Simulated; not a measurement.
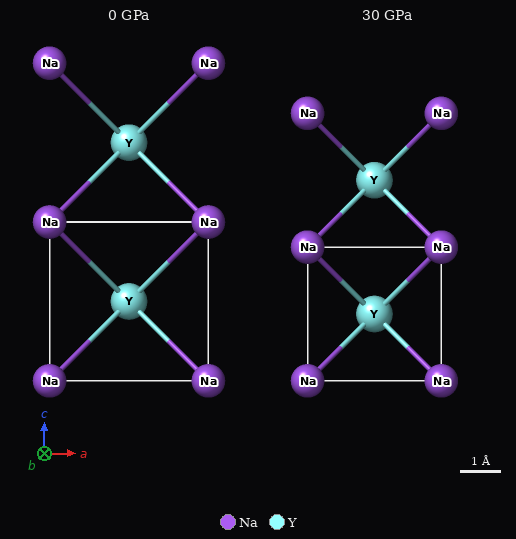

Crystalline NaY (a generated structure, set up in Pm-3m), relaxed (cell and atoms) at several target pressures. The picture shows the first and the last member. The picture is a ball-and-stick view of the cell of the calculation, repeated 1 × 1 × 2 with one cell outlined, seen along the b axis.

Computed with an electronic-structure code: PBE, built-in PAW. Settings: plane-wave cutoff 420 eV; k-point mesh 7 × 7 × 7; occupations fermi-dirac; smearing width 0.05 eV; no spin polarisation; cell and atoms relaxed; force threshold 0.01 eV/Å.

| pressure (GPa) | volume (Å³/atom) | a (Å) |
| --- | --- | --- |
| 0 | 32.286 | 4.012 |
| 2 | 30.049 | 3.917 |
| 5 | 27.647 | 3.810 |
| 10 | 24.915 | 3.680 |
| 20 | ? | ? |
| 30 | 19.282 | 3.379 |

Estimate the missing row from the others, and compare with the calculation.

Answer. Murnaghan's form V = V₀(1 + B′P/B₀)^(−1/B′), with V₀ = 32.286 Å³ from the row at zero pressure, fits the other rows with B₀ = 25.8 GPa and B′ = 2.83 (largest miss 0.062 Å³). At 20 GPa it gives 32.286 × (1 + 2.83 × 20/25.8)^(−1/2.83) = 21.420 Å³ per atom. The calculation gives 21.498 Å³/atom (a = 3.503 Å). The estimate is 0.078 Å³/atom too low. From the first member to the last: Y–Y 4.012 → 3.379 Å, Na–Y 3.474 → 2.926 Å.

The whole series:

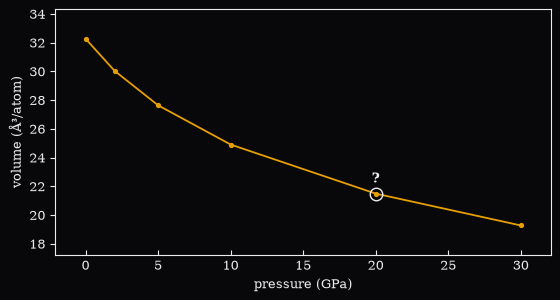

Each member starts from this one structure; whether another phase lies lower wasn't checked.

Time and hardware: 6 timed runs behind this (PBE cell relaxation; inputs of 2 atoms) took 1.8 to 5.3 s of wall time each (median 4.2 s), on 2 threads of Arm Neoverse V1. Launch command: `dft run input.yaml --threads 2 --pin off --max-ram 5632MiB --backend cpu --events-out ev --progress --plain --runs-dir out`. The hosts were shared with other jobs. The program was a development build.
